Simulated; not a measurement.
Geometry relaxation of SrPb$_{2}$Se$_{3}$ (part 1 of 3)

System: SrPb$_{2}$Se$_{3}$ (P1, 6 atoms in the cell).
Method: DFT, PBEsol, plane waves, PAW, no spin polarisation.

The structure was built on a prototype by a generator; it need not be a known phase. Figures and captions count atoms from 1; the log counts them from 0 in places.

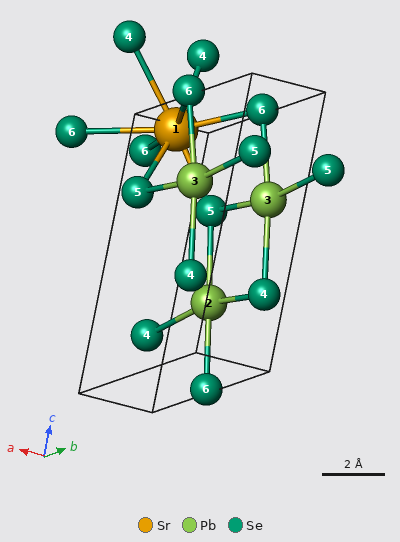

Figure 1. The starting structure (ball-and-stick view of the cell of the calculation, set on other vectors, seen at an oblique angle; bonded neighbours outside the cell are drawn too; atoms are numbered from 1 in the order of the input). An atom can appear more than once, as a periodic image.

Key numbers

| quantity | value |
| --- | --- |
| outcome | converged |
| space group (tolerance 0.01 Å) | P1 (1) → I4/mmm (139) |
| electrons treated | 86 |
| free energy | −43280.9983 eV |
| Fermi energy | 8.690 eV |
| band gap | 1.00 eV |
| pressure | 0.00 GPa |
| final volume | 173.37 Å³ |
| largest force (length of the vector) at the end | 0.001 eV/Å |
| final cell | a = 9.711 Å, b = 9.711 Å, c = 4.335 Å, α = 77.09°, β = 102.91°, γ = 154.17° |
| hardware | 2 threads of Intel Xeon (Granite Rapids), 32 GiB of memory available, shared host |
| wall time | 6.7 min (CPU time 13 min) |
| peak memory | 0.78 GiB |

Remarks

Spin–orbit coupling is left out, which matters for Pb.

The input
```yaml
crystal:
  lattice:
    - [2.8990556483, -8.8628301006, -0.030927044]
    - [3.0260535639, 8.9056585717, 0.0124063383]
    - [-0.0096062566, 0.0075797559, 3.1620154205]
  atoms:
    - { symbol: Sr, position: [-0.010632864, 0.0071623524, 0.5633134109] }
    - { symbol: Pb, position: [0.6736519917, 0.3302861787, -0.0181090702] }
    - { symbol: Pb, position: [0.3398170915, 0.6785364211, -0.0075035725] }
    - { symbol: Se, position: [0.118767741, 0.8162106567, -0.0108345253] }
    - { symbol: Se, position: [0.8713351499, 0.1777217818, -0.0125701732] }
    - { symbol: Se, position: [0.4937092704, 0.4843272253, -0.0446906886] }
kpoints:
  mp_grid: { grid: [4, 4, 6] }
hamiltonian:
  xc: pbesol
scf:
  occupations: { method: fermi_dirac, width: 0.05 }
relax:
  f_tol: 0.01
  cell: {}
  max_steps: 120
output:
  write_density: true
  write_potential: true
  elf: true
  volumetric_format: npy
```

Launched with:
```bash
dft run input.yaml --threads 2 --pin off --max-ram 2211MiB --backend cpu --events-out ev --progress --plain --runs-dir out
```

Output
```
Engine: dft, x86_64-unknown-linux-gnu
Pseudopotentials: kind: paw
Pseudopotential: Sr, paw, valence charge 10, recommended cutoff 420 eV (normal), Sr.paw
Pseudopotential: Pb, paw, valence charge 14, recommended cutoff 420 eV (normal), Pb.paw
Pseudopotential: Se, paw, valence charge 16, recommended cutoff 420 eV (normal), Se.paw
Functional definition: PBEsol
  exchange = pbesol_x
  correlation = pbesol_c
Crystal: 6 atoms, lattice volume = 166.438 Å³
Basis set: ecut = 420 eV, 3267 PW (Γ), exchange–correlation on 128×128×48 points (8 copies of the dense FFT grid, shifted against one another)
Bands: 52, of which v1, the nominal top of the filled ones, is band 43 counted from 1 (42 counted from 0)
Symmetry: 1 space group operations
Space group: P1 (ITA 1), of the structure as read, at distance tolerance 5.5e-5 Å
k-points: 52 of 96 (time reversal used)
Non-local potential: Sr, projectors of the file, l = 0: 3, l = 1: 2, l = 2: 2
Non-local potential: Pb, projectors of the file, l = 0: 2, l = 1: 2, l = 2: 2, l = 3: 2
Non-local potential: Se, projectors of the file, l = 0: 2, l = 1: 2, l = 2: 3, l = 3: 1
PAW form: soft (Blöchl's): semilocal exchange-correlation on the pseudo side does not see the compensation charge
PAW frozen core: Sr, regenerated for the run's functional, and the local potential with it (the file was generated under x = pbe(κ = 0.804, μ = 0.2195149727645171), c = pbe(β = 0.06672455060314922))
PAW frozen core: Pb, regenerated for the run's functional, and the local potential with it (the file was generated under x = pbe(κ = 0.804, μ = 0.2195149727645171), c = pbe(β = 0.06672455060314922))
PAW frozen core: Se, regenerated for the run's functional, and the local potential with it (the file was generated under x = pbe(κ = 0.804, μ = 0.2195149727645171), c = pbe(β = 0.06672455060314922))
PAW one-centre angular grid: Sr, 110 points (default); XC on 64 Gauss nodes
PAW one-centre angular grid: Pb, 590 points (default); XC on 64 Gauss nodes
PAW one-centre angular grid: Se, 590 points (default); XC on 64 Gauss nodes
Initial density: superposition of atomic densities (neutral atoms: chi_scale 0, normalization atom), corrected by the library's trained network
Initial wavefunctions: pseudopotential atomic-orbital guess
Functional: x = pbesol(κ = 0.804, μ = 0.12345679012345678), c = pbesol(β = 0.046)
SCF iter   1: F=—  HF=-43278.291561 eV  |F-HF|=—  |Δ(HF+E_count)|=         —  Δρ=5.01e-3  dr2=1.38e-1  ethr=1.77e-3  ⟨swp⟩=10.0  Hψ=12914  notcnv=0  defer=21
preconditioner: auto → Kerker (q_TF=auto, 2.444 Å⁻¹)  [metal: Δε(μ)=0.051 eV  Ē_g=14.050 eV  σ=0.050 eV  W_gap=0.25  n_scr=40 (ndim 8)  ℏωp=21.2 eV  f_vac=0.008  D(μ)=1.65/eV (n_scr^D=6)]
SCF iter   2: F=—  HF=-43278.273159 eV  |F-HF|=—  |Δ(HF+E_count)|=   1.84e-2  Δρ=3.20e-3  dr2=7.78e-2  ethr=1.61e-4  ⟨swp⟩=1.5  Hψ=3224  notcnv=0  defer=83
SCF iter   3: F=—  HF=-43278.255221 eV  |F-HF|=—  |Δ(HF+E_count)|=   1.79e-2  Δρ=9.31e-4  dr2=7.23e-3  ethr=9.05e-5  ⟨swp⟩=2.4  Hψ=3378  notcnv=0  defer=83
SCF iter   4: F=—  HF=-43278.254401 eV  |F-HF|=—  |Δ(HF+E_count)|=   8.21e-4  Δρ=4.39e-4  dr2=1.74e-3  ethr=8.41e-6  ⟨swp⟩=2.0  Hψ=4768  notcnv=0  defer=83
SCF iter   5: F=—  HF=-43278.253911 eV  |F-HF|=—  |Δ(HF+E_count)|=   4.90e-4  Δρ=2.48e-4  dr2=6.71e-4  ethr=2.02e-6  ⟨swp⟩=2.0  Hψ=4815  notcnv=0  defer=83
SCF iter   6: F=—  HF=-43278.253805 eV  |F-HF|=—  |Δ(HF+E_count)|=   1.06e-4  Δρ=1.23e-4  dr2=9.86e-5  ethr=7.80e-7  ⟨swp⟩=2.0  Hψ=2926  notcnv=0  defer=83
SCF iter   7: F=—  HF=-43278.253760 eV  |F-HF|=—  |Δ(HF+E_count)|=   4.48e-5  Δρ=4.37e-5  dr2=9.45e-6  ethr=1.15e-7  ⟨swp⟩=2.0  Hψ=3056  notcnv=0  defer=110
SCF iter   8: F=—  HF=-43278.253760 eV  |F-HF|=—  |Δ(HF+E_count)|=   1.22e-8  Δρ=1.94e-5  dr2=1.76e-6  ethr=1.10e-8  ⟨swp⟩=2.0  Hψ=4825  notcnv=0  defer=110
SCF iter   9: F=—  HF=-43278.253759 eV  |F-HF|=—  |Δ(HF+E_count)|=   8.86e-7  Δρ=9.52e-6  dr2=2.91e-7  ethr=2.04e-9  ⟨swp⟩=2.0  Hψ=4823  notcnv=0  defer=110
SCF iter  10: F=-43278.253759 eV  HF=-43278.253759 eV  |F-HF|=1.30e-8  |Δ(HF+E_count)|=   7.37e-9  Δρ=3.18e-6  dr2=4.20e-8  ethr=1.16e-10  ⟨swp⟩=9.3  Hψ=20318  notcnv=0
SCF 1 converged in 10 iterations: F = -43278.253759 eV  dr2 = 4.20e-8
  Residual-converged pass: ⟨swp⟩=1.0  Hψ=2913  notcnv=0  max |occ|·‖R‖ = 6.9e-9 eV (tolerance 1.0e-8 eV)  dr2=4.20e-8  dr2_onsite=3.03e-9  max |Δocc| = 3.5e-11
  greatest PAW one-centre occupation: 1.000 electrons in one spin orbital (limit 2), on the Se atom at site 4 (counted from 0), in its partial waves of l = 2
relax step   1: F+E_penalty+E_count = -43278.25375933 eV  Δ(F+E_penalty+E_count) = +0.000e0 eV  max|allowed force component| = 6.888e-1 eV/Å  Δτ_max = 0.0000 Å  P = +0.668 GPa  Ω = 166.438 Å³  (10 SCF iters, dr2 threshold 1.00e-7 eV, accepted)
Crystal: 6 atoms, lattice volume = 167.782 Å³
Basis set: ecut = 420 eV, 3307 PW (Γ), exchange–correlation on 128×128×48 points (8 copies of the dense FFT grid, shifted against one another)
Initial density: handed on by an earlier stage of this run
Initial wavefunctions: those handed on with the density
iter 1 solved again at ethr=4.22e-4 eV; its pass at ethr=3.10e-3 eV (dr2=3.63e-1 eV) is discarded
SCF iter   1: F=—  HF=-43278.784574 eV  |F-HF|=—  |Δ(HF+E_count)|=         —  Δρ=7.43e-3  dr2=3.63e-1  ethr=4.22e-4  ⟨swp⟩=2.4  Hψ=18272  notcnv=0
preconditioner: auto → Kerker (q_TF=auto, 2.441 Å⁻¹)  [metal: Δε(μ)=0.026 eV  Ē_g=14.180 eV  σ=0.050 eV  W_gap=0.13  n_scr=48 (ndim 8)  ℏωp=21.1 eV  f_vac=0.009  D(μ)=1.43/eV (n_scr^D=6)]
SCF iter   2: F=—  HF=-43278.745557 eV  |F-HF|=—  |Δ(HF+E_count)|=   3.90e-2  Δρ=4.45e-3  dr2=1.50e-1  ethr=4.22e-4  ⟨swp⟩=2.2  Hψ=3168  notcnv=0  defer=1
SCF iter   3: F=—  HF=-43278.721593 eV  |F-HF|=—  |Δ(HF+E_count)|=   2.40e-2  Δρ=1.27e-3  dr2=8.77e-3  ethr=1.74e-4  ⟨swp⟩=3.3  Hψ=5000  notcnv=0  defer=2
SCF iter   4: F=—  HF=-43278.720111 eV  |F-HF|=—  |Δ(HF+E_count)|=   1.48e-3  Δρ=7.61e-4  dr2=3.31e-3  ethr=1.02e-5  ⟨swp⟩=2.0  Hψ=4876  notcnv=0  defer=2
SCF iter   5: F=—  HF=-43278.719092 eV  |F-HF|=—  |Δ(HF+E_count)|=   1.02e-3  Δρ=3.26e-4  dr2=1.18e-3  ethr=3.85e-6  ⟨swp⟩=2.0  Hψ=4930  notcnv=0  defer=2
SCF iter   6: F=—  HF=-43278.718935 eV  |F-HF|=—  |Δ(HF+E_count)|=   1.57e-4  Δρ=1.75e-4  dr2=1.40e-4  ethr=1.37e-6  ⟨swp⟩=2.1  Hψ=4075  notcnv=0  defer=2
SCF iter   7: F=—  HF=-43278.718890 eV  |F-HF|=—  |Δ(HF+E_count)|=   4.53e-5  Δρ=5.70e-5  dr2=1.86e-5  ethr=1.63e-7  ⟨swp⟩=2.0  Hψ=4933  notcnv=0  defer=2
SCF iter   8: F=—  HF=-43278.718889 eV  |F-HF|=—  |Δ(HF+E_count)|=   5.70e-7  Δρ=2.83e-5  dr2=3.12e-6  ethr=2.16e-8  ⟨swp⟩=2.0  Hψ=4941  notcnv=0  defer=2
SCF iter   9: F=—  HF=-43278.718887 eV  |F-HF|=—  |Δ(HF+E_count)|=   1.68e-6  Δρ=1.44e-5  dr2=1.03e-6  ethr=6.98e-10  ⟨swp⟩=12.0  Hψ=28724  notcnv=0
SCF iter  10: F=-43278.718887 eV  HF=-43278.718887 eV  |F-HF|=1.04e-7  |Δ(HF+E_count)|=   1.04e-8  Δρ=4.99e-6  dr2=1.81e-7  ethr=6.98e-10  ⟨swp⟩=11.0  Hψ=26963  notcnv=0
SCF 2 converged in 10 iterations: F = -43278.718887 eV  dr2 = 1.81e-7
  Residual-converged pass: ⟨swp⟩=1.0  Hψ=2914  notcnv=0  max |occ|·‖R‖ = 7.0e-9 eV (tolerance 1.0e-8 eV)  dr2=1.81e-7  dr2_onsite=5.15e-9  max |Δocc| = 1.3e-12
  greatest PAW one-centre occupation: 1.000 electrons in one spin orbital (limit 2), on the Se atom at site 3 (counted from 0), in its partial waves of l = 2
relax step   2: F+E_penalty+E_count = -43278.71888725 eV  Δ(F+E_penalty+E_count) = -4.651e-1 eV  max|allowed force component| = 2.622e-1 eV/Å  Δτ_max = 0.1595 Å  P = +0.527 GPa  Ω = 167.782 Å³  energy of the carried Pulay correction = -1.187e-4 eV  (10 SCF iters, dr2 threshold 6.00e-7 eV, accepted)
[... from here on the SCF iterations and repeated set-up lines of each step are left out, up to the last step ...]
SCF 3 converged in 9 iterations: F = -43278.772886 eV  dr2 = 2.09e-7
relax step   3: F+E_penalty+E_count = -43278.77288562 eV  Δ(F+E_penalty+E_count) = -5.400e-2 eV  max|allowed force component| = 8.287e-2 eV/Å  Δτ_max = 0.0897 Å  P = +0.349 GPa  Ω = 169.232 Å³  energy of the carried Pulay correction = -2.450e-4 eV  (9 SCF iters, dr2 threshold 6.00e-7 eV, accepted)
SCF 4 converged in 8 iterations: F = -43278.802314 eV  dr2 = 1.68e-7
relax step   4: F+E_penalty+E_count = -43278.80231433 eV  Δ(F+E_penalty+E_count) = -2.943e-2 eV  max|allowed force component| = 1.391e-1 eV/Å  Δτ_max = 0.2000 Å  P = -0.632 GPa  Ω = 172.480 Å³  energy of the carried Pulay correction = -5.214e-4 eV  (8 SCF iters, dr2 threshold 6.00e-7 eV, accepted)
SCF 5 converged in 8 iterations: F = -43278.849129 eV  dr2 = 3.07e-7
relax step   5: F+E_penalty+E_count = -43278.84912869 eV  Δ(F+E_penalty+E_count) = -4.681e-2 eV  max|allowed force component| = 1.110e-1 eV/Å  Δτ_max = 0.1958 Å  P = -0.756 GPa  Ω = 171.925 Å³  energy of the carried Pulay correction = -4.748e-4 eV  (8 SCF iters, dr2 threshold 6.00e-7 eV, accepted)
SCF 6 converged in 8 iterations: F = -43278.915820 eV  dr2 = 5.03e-7
relax step   6: F+E_penalty+E_count = -43278.91582035 eV  Δ(F+E_penalty+E_count) = -6.669e-2 eV  max|allowed force component| = 1.944e-1 eV/Å  Δτ_max = 0.1951 Å  P = -0.487 GPa  Ω = 169.185 Å³  energy of the carried Pulay correction = -2.409e-4 eV  (8 SCF iters, dr2 threshold 6.00e-7 eV, accepted)
SCF 7 converged in 9 iterations: F = -43279.080382 eV  dr2 = 2.40e-7
relax step   7: F+E_penalty+E_count = -43279.08038162 eV  Δ(F+E_penalty+E_count) = -1.646e-1 eV  max|allowed force component| = 3.357e-1 eV/Å  Δτ_max = 0.1957 Å  P = -0.455 GPa  Ω = 166.828 Å³  energy of the carried Pulay correction = -3.461e-5 eV  (9 SCF iters, dr2 threshold 6.00e-7 eV, accepted)
SCF 8 converged in 9 iterations: F = -43279.324296 eV  dr2 = 2.11e-7
relax step   8: F+E_penalty+E_count = -43279.32429605 eV  Δ(F+E_penalty+E_count) = -2.439e-1 eV  max|allowed force component| = 2.667e-1 eV/Å  Δτ_max = 0.1987 Å  P = -0.241 GPa  Ω = 164.297 Å³  energy of the carried Pulay correction = +1.924e-4 eV  (9 SCF iters, dr2 threshold 6.00e-7 eV, accepted)
SCF 9 converged in 9 iterations: F = -43279.591724 eV  dr2 = 3.07e-7
relax step   9: F+E_penalty+E_count = -43279.59172443 eV  Δ(F+E_penalty+E_count) = -2.674e-1 eV  max|allowed force component| = 2.580e-1 eV/Å  Δτ_max = 0.1952 Å  P = +0.234 GPa  Ω = 161.152 Å³  energy of the carried Pulay correction = +4.827e-4 eV  (9 SCF iters, dr2 threshold 6.00e-7 eV, accepted)
SCF 10 converged in 9 iterations: F = -43279.795177 eV  dr2 = 2.04e-7
relax step  10: F+E_penalty+E_count = -43279.79517661 eV  Δ(F+E_penalty+E_count) = -2.035e-1 eV  max|allowed force component| = 3.087e-1 eV/Å  Δτ_max = 0.1959 Å  P = +0.474 GPa  Ω = 158.451 Å³  energy of the carried Pulay correction = +7.396e-4 eV  (9 SCF iters, dr2 threshold 6.00e-7 eV, accepted)
SCF 11 converged in 7 iterations: F = -43279.724499 eV  dr2 = 6.22e-8
relax step  11: F+E_penalty+E_count = -43279.72449930 eV  Δ(F+E_penalty+E_count) = +7.068e-2 eV  max|allowed force component| = 5.377e-1 eV/Å  Δτ_max = 0.1919 Å  P = +2.402 GPa  Ω = 154.763 Å³  energy of the carried Pulay correction = +1.103e-3 eV  (7 SCF iters, dr2 threshold 6.00e-7 eV, rejected (line search))
SCF 12 converged in 11 iterations: F = -43279.855705 eV  dr2 = 4.47e-12
relax step  12: F+E_penalty+E_count = -43279.85570539 eV  Δ(F+E_penalty+E_count) = -6.053e-2 eV  max|allowed force component| = 1.845e-1 eV/Å  Δτ_max = 0.0960 Å  P = +0.315 GPa  Ω = 158.758 Å³  energy of the carried Pulay correction = +7.101e-4 eV  (11 SCF iters, accepted)
SCF 13 converged in 7 iterations: F = -43279.910985 eV  dr2 = 5.36e-8
relax step  13: F+E_penalty+E_count = -43279.91098503 eV  Δ(F+E_penalty+E_count) = -5.528e-2 eV  max|allowed force component| = 1.277e-1 eV/Å  Δτ_max = 0.0995 Å  P = +0.296 GPa  Ω = 159.537 Å³  energy of the carried Pulay correction = +6.355e-4 eV  (7 SCF iters, dr2 threshold 6.00e-7 eV, accepted)
SCF 14 converged in 7 iterations: F = -43279.984183 eV  dr2 = 1.19e-7
relax step  14: F+E_penalty+E_count = -43279.98418323 eV  Δ(F+E_penalty+E_count) = -7.320e-2 eV  max|allowed force component| = 1.948e-1 eV/Å  Δτ_max = 0.1464 Å  P = +0.327 GPa  Ω = 160.546 Å³  energy of the carried Pulay correction = +5.397e-4 eV  (7 SCF iters, dr2 threshold 6.00e-7 eV, accepted)
SCF 15 converged in 10 iterations: F = -43280.145392 eV  dr2 = 1.12e-7
relax step  15: F+E_penalty+E_count = -43280.14539179 eV  Δ(F+E_penalty+E_count) = -1.612e-1 eV  max|allowed force component| = 2.376e-1 eV/Å  Δτ_max = 0.2000 Å  P = +0.561 GPa  Ω = 161.202 Å³  energy of the carried Pulay correction = +4.780e-4 eV  (10 SCF iters, dr2 threshold 6.00e-7 eV, accepted)
SCF 16 converged in 10 iterations: F = -43280.265574 eV  dr2 = 1.05e-7
relax step  16: F+E_penalty+E_count = -43280.26557394 eV  Δ(F+E_penalty+E_count) = -1.202e-1 eV  max|allowed force component| = 1.340e-1 eV/Å  Δτ_max = 0.1946 Å  P = +0.318 GPa  Ω = 161.923 Å³  energy of the carried Pulay correction = +4.106e-4 eV  (10 SCF iters, dr2 threshold 6.00e-7 eV, accepted)
SCF 17 converged in 7 iterations: F = -43280.382167 eV  dr2 = 1.24e-7
relax step  17: F+E_penalty+E_count = -43280.38216702 eV  Δ(F+E_penalty+E_count) = -1.166e-1 eV  max|allowed force component| = 1.051e-1 eV/Å  Δτ_max = 0.1736 Å  P = +0.345 GPa  Ω = 164.854 Å³  energy of the carried Pulay correction = +1.419e-4 eV  (7 SCF iters, dr2 threshold 6.00e-7 eV, accepted)
SCF 18 converged in 7 iterations: F = -43280.496564 eV  dr2 = 2.05e-7
relax step  18: F+E_penalty+E_count = -43280.49656398 eV  Δ(F+E_penalty+E_count) = -1.144e-1 eV  max|allowed force component| = 1.075e-1 eV/Å  Δτ_max = 0.1204 Å  P = -0.074 GPa  Ω = 167.978 Å³  energy of the carried Pulay correction = -1.359e-4 eV  (7 SCF iters, dr2 threshold 6.00e-7 eV, accepted)
SCF 19 converged in 7 iterations: F = -43280.602685 eV  dr2 = 1.21e-7
relax step  19: F+E_penalty+E_count = -43280.60268523 eV  Δ(F+E_penalty+E_count) = -1.061e-1 eV  max|allowed force component| = 2.324e-1 eV/Å  Δτ_max = 0.1178 Å  P = -0.222 GPa  Ω = 169.820 Å³  energy of the carried Pulay correction = -2.957e-4 eV  (7 SCF iters, dr2 threshold 6.00e-7 eV, accepted)
SCF 20 converged in 7 iterations: F = -43280.673397 eV  dr2 = 1.81e-7
relax step  20: F+E_penalty+E_count = -43280.67339723 eV  Δ(F+E_penalty+E_count) = -7.071e-2 eV  max|allowed force component| = 6.253e-2 eV/Å  Δτ_max = 0.1389 Å  P = -0.194 GPa  Ω = 168.662 Å³  energy of the carried Pulay correction = -1.956e-4 eV  (7 SCF iters, dr2 threshold 6.00e-7 eV, accepted)
SCF 21 converged in 5 iterations: F = -43280.676074 eV  dr2 = 5.21e-7
relax step  21: F+E_penalty+E_count = -43280.67607402 eV  Δ(F+E_penalty+E_count) = -2.677e-3 eV  max|allowed force component| = 3.642e-2 eV/Å  Δτ_max = 0.0299 Å  P = +0.041 GPa  Ω = 168.193 Å³  energy of the carried Pulay correction = -1.547e-4 eV  (5 SCF iters, dr2 threshold 6.00e-7 eV, accepted)
SCF 22 converged in 5 iterations: F = -43280.676524 eV  dr2 = 6.46e-8
relax step  22: F+E_penalty+E_count = -43280.67652393 eV  Δ(F+E_penalty+E_count) = -4.499e-4 eV  max|allowed force component| = 1.092e-3 eV/Å  Δτ_max = 0.0090 Å  P = +0.022 GPa  Ω = 168.240 Å³  energy of the carried Pulay correction = -1.588e-4 eV  (5 SCF iters, dr2 threshold 8.29e-8 eV, accepted)
SCF 23 converged in 9 iterations: F = -43280.847813 eV  dr2 = 8.42e-12
relax step  23: F+E_penalty+E_count = -43280.84781269 eV  Δ(F+E_penalty+E_count) = -1.713e-1 eV  max|allowed force component| = 1.366e-3 eV/Å  Δτ_max = 0.0000 Å  P = +1.387 GPa  Ω = 168.240 Å³  stress off target by 3.76e0 GPa  SCF on the basis re-selected at this cell (its energy is not comparable with the rows above)  (9 SCF iters)
SCF 24 converged in 6 iterations: F = -43280.953187 eV  dr2 = 1.19e-7
relax step  24: F+E_penalty+E_count = -43280.95318657 eV  Δ(F+E_penalty+E_count) = -1.054e-1 eV  max|allowed force component| = 1.474e-2 eV/Å  Δτ_max = 0.0136 Å  P = +0.681 GPa  Ω = 170.926 Å³  energy of the carried Pulay correction = -2.304e-4 eV  (6 SCF iters, dr2 threshold 6.00e-7 eV, accepted)
SCF 25 converged in 6 iterations: F = -43280.996603 eV  dr2 = 7.33e-8
relax step  25: F+E_penalty+E_count = -43280.99660300 eV  Δ(F+E_penalty+E_count) = -4.342e-2 eV  max|allowed force component| = 1.284e-2 eV/Å  Δτ_max = 0.0091 Å  P = +0.240 GPa  Ω = 172.566 Å³  energy of the carried Pulay correction = -3.689e-4 eV  (6 SCF iters, dr2 threshold 6.00e-7 eV, accepted)
SCF 26 converged in 5 iterations: F = -43280.997706 eV  dr2 = 3.09e-7
relax step  26: F+E_penalty+E_count = -43280.99770603 eV  Δ(F+E_penalty+E_count) = -1.103e-3 eV  max|allowed force component| = 4.470e-3 eV/Å  Δτ_max = 0.0044 Å  P = -0.090 GPa  Ω = 173.674 Å³  energy of the carried Pulay correction = -4.606e-4 eV  (5 SCF iters, dr2 threshold 5.05e-7 eV, accepted)
SCF 27 converged in 5 iterations: F = -43280.997880 eV  dr2 = 2.50e-8
```
